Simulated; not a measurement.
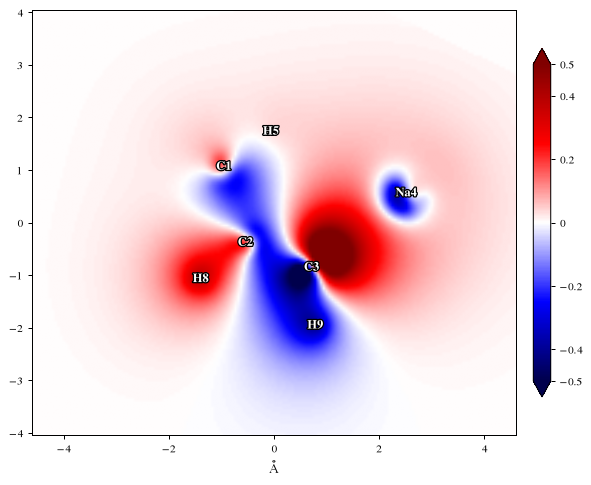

Figure 1: C$_{3}$H$_{5}$Na. One frontier orbital on the plane of atoms C2, C1 and H5 (values in Å⁻³ᐟ²; the overall sign is arbitrary).

Geometry: PBE0-D3(BJ)/def2-SVP.

Level of theory: isolated molecule in a Gaussian basis; Kohn-Sham density functional theory, functional PBE0.

```xyz
9

C    -0.7806    1.6672    0.5743
C     0.0844    1.0074   -0.4612
C     0.6910   -0.1863   -0.3509
Na    0.4802   -1.4567    1.5391
H    -0.8724    1.0407    1.4811
H    -0.3777    2.6469    0.8887
H    -1.8026    1.8591    0.2003
H     0.1905    1.6180   -1.3795
H     1.2767   -0.4640   -1.2455
```

Which orbital is it: HOMO or LUMO?

Answer. The HOMO, at −4.96 eV. It lies mainly on C3 (about 55 %), Na4 (about 15 %), C2 (about 10 %) and H9 (about 10 %).

Time and hardware: the run behind this (9 atoms in its input) took 5.1 s (wall time) on 2 threads of Arm Neoverse V1. The host was shared, so the time is rough. The program was a development build.
